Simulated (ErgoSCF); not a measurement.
# C2H5NO (N-methylformamide): B3P86(VWN5)/6-311G

Aim: the vertical electron affinity of C2H5NO (N-methylformamide) at B3P86(VWN5)/6-311G, from 2 runs. 

The calculation is run with ErgoSCF 3.8.

9 further runs of the same task are left out: 4 that didn't finish, 5 set aside as unsound or not needed.

## (1) Starting point

C2H5NO has 9 atoms, charge 0, and is taken as a singlet. SMILES: `CNC=O`. The coordinates come from a PBE0-D4/def2-TZVP relaxation. This is one conformer, not always the lowest.

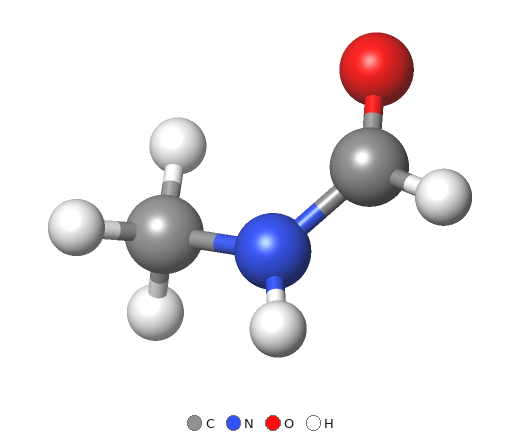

The structure, seen from a chosen angle (carbon grey, nitrogen blue, oxygen red, hydrogen white).

## (2) The energy at B3P86(VWN5)/6-311G

Input file run.inp:

```
set_nthreads("env")
spin_polarization = 0
scf.use_diagonalization = 1
XC.type = "Turbo"
tmpdir = "."
scf.max_number_of_iterations = 100
basis = "6-311G"
scf.output_mulliken_pop = 1
molecule_inline
C     -0.60471236     1.12608780    -1.66749433
N     -0.64005024    -0.76439422     0.29158474
C      1.24211698    -1.03349122     1.99403901
O      3.13864612     0.23772755     2.08569072
H     -0.68370291     0.26342782    -3.54210265
H     -2.18357854     2.44303793    -1.46982898
H      1.15859109     2.17110634    -1.48891521
H     -2.12254038    -1.94433921     0.42292071
H      0.86265998    -2.58646815     3.34160271
EOF
run "B3P86"
```

Command:

```bash
$ ergo < run.inp
```

What it wrote, shortened:

```text
[...]
INDF Weighted mixed functional:
[...]
INSC Energy   1 =       -130.07390974482
[...]
INDE E_LUMO =          0.01855942718
[...]
INSC Energy  29 =       -209.14023490796  ( diff     -0.000000000000171 )
[...]
RESC CONVERGED after  29 iterations.
RESC FINAL ENERGY:       -209.14023490796
[...]
INSC SCF: dipole_moment_x [atomic units] =      -1.44234452
INSC SCF: dipole_moment_y [atomic units] =      -0.52026121
INSC SCF: dipole_moment_z [atomic units] =      -0.53717265
[...]
```

Run time: 25 s. Hardware: 1 thread of Intel Xeon Platinum 8488C (Sapphire Rapids), shared host; peak memory 0.26 GiB.

## (3) The doublet anion at the same level

Input file run.inp:

```
set_nthreads(1)
molecule_inline
C  -0.60471236 1.12608780 -1.66749433
N  -0.64005024 -0.76439422 0.29158474
C  1.24211698 -1.03349122 1.99403901
O  3.13864612 0.23772755 2.08569072
H  -0.68370291 0.26342782 -3.54210265
H  -2.18357854 2.44303793 -1.46982898
H  1.15859109 2.17110634 -1.48891521
H  -2.12254038 -1.94433921 0.42292071
H  0.86265998 -2.58646815 3.34160271
EOF
scf.max_number_of_iterations = 100
basis = "6-311G"
scf.output_mulliken_pop = 1
spin_polarization = 1
scf.use_diagonalization = 1
charge = -1
tmpdir = "."
XC.type = "Turbo"
run "B3P86"
```

Command:

```bash
$ ergo run.inp
```

What it wrote, shortened:

```text
[...]
INDF Weighted mixed functional:
[...]
INSC Energy   1 =       -132.26153919573
[...]
INDE E_LUMO =          0.20694504661
[...]
INSC Energy  25 =       -209.05033811291  ( diff     -0.000000000131479 )
[...]
RESC CONVERGED after  25 iterations.
RESC FINAL ENERGY:       -209.05033811291
RESC FINAL <S2> =          0.75060387124
[...]
INSC SCF: dipole_moment_x [atomic units] =       0.05987925
INSC SCF: dipole_moment_y [atomic units] =       0.63430219
INSC SCF: dipole_moment_z [atomic units] =      -0.59131699
[...]
```

It took 36 s on 1 thread of Intel Xeon Platinum 8488C (Sapphire Rapids), shared host; peak memory 0.26 GiB.

## (4) Summary of results

At B3P86(VWN5)/6-311G:

```
                                         quantity          value
                     singlet C2H5NO: total energy  -209.14023 Eh
                    singlet C2H5NO: dipole moment         4.13 D
                      doublet anion: total energy  -209.05034 Eh
                              doublet anion: ⟨S²⟩          0.751
vertical electron affinity (to the doublet anion)      -2.446 eV
```

The anion lies 2.45 eV (236 kJ/mol) above the neutral: the electron isn't bound at this level, and such a value depends on the basis. Without diffuse functions anions come out too high. Mulliken charges (singlet C2H5NO) run from -0.62 on N2 to +0.34 on H8; they depend strongly on the basis. Mulliken charges (doublet anion) run from -0.49 on O4 to +0.38 on C3; they depend strongly on the basis.
